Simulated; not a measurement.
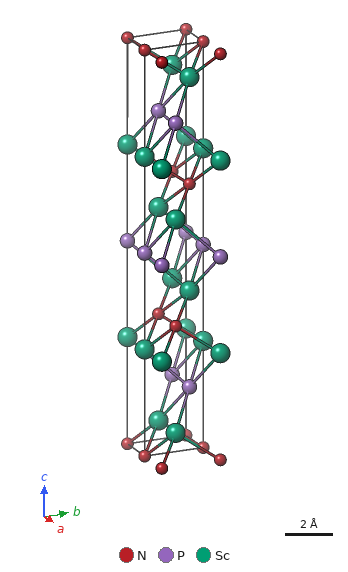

Solid Sc2PN (a generated structure, set up in R-3m), before the relaxation. The picture is a ball-and-stick view of the conventional cell (3 times the calculation's cell), repeated 2 × 1 × 1 with one cell outlined, seen slightly off an axis. Lengths and directions refer to the drawn axes.

Theory: DFT, r2SCAN, plane waves, PAW.

The input:
```yaml
crystal:
  lattice:
    - [1.7025375629, 0.9829605202, 5.8762079321]
    - [-1.7025375629, 0.9829605202, 5.8762079321]
    - [0.0, -1.9659210405, 5.8762079321]
  atoms:
    - { symbol: "N", position: [1.0, 0.0, 0.0] }
    - { symbol: P, position: [0.5, 0.5, 0.5] }
    - { symbol: Sc, position: [0.26283358, 0.26283358, 0.26283358] }
    - { symbol: Sc, position: [0.73716642, 0.73716642, 0.73716642] }
kpoints:
  mp_grid: { grid: [8, 8, 8] }
hamiltonian:
  xc: r2scan
scf:
  occupations: { method: fermi_dirac, width: 0.02 }
relax:
  f_tol: 0.005
  cell: {}
output:
  write_density: true
  write_potential: true
  elf: true
  volumetric_format: npy
```

Command:
```bash
dft run input.yaml --threads 2 --pin off --max-ram 2211MiB --backend cpu --events-out ev --progress --plain --runs-dir out
```

Q: What does the optimiser find from here?

A: The largest moves relative to the cell, 0.005 Å, are those of Sc3 and Sc4. Sc4 goes along +c. N and P stay in place. Cell: a = b 3.405 → 3.410 Å (+0.1 %), c 17.629 → 17.528 Å (−0.6 %). Volume −0.3 %. Some distances before and after: P2–Sc3 2.596 → 2.589 Å. The space group stays R-3m (No. 166). After 3 accepted moves (4 points after the start) the energy has fallen by 0.5 meV per atom. The largest force component goes from 0.09 to 0.0038 eV/Å. Pressure: −0.48 GPa at the start and −0.01 GPa at the end. The SCF was repeated once at an unchanged geometry on a basis and grid sized afresh for the cell, which shifted the energy by less than 0.05 meV per atom at most.

Final geometry:

```
N P Sc
1.0
     1.70508    0.98443    5.84258
    -1.70508    0.98443    5.84258
     0.00000   -1.96886    5.84258
N P Sc
1 1 2
Direct
  0.00000 0.00000 0.00000
  0.50000 0.50000 0.50000
  0.26255 0.26255 0.26255
  0.73745 0.73745 0.73745
```

The r2SCAN relaxation behind this (4 atoms in its input) took 95 s on 2 threads of Intel Xeon at 2.5 GHz (Skylake/Cascade Lake), with a peak memory of 0.58 GiB. The host was shared with other jobs. The program was a development build.
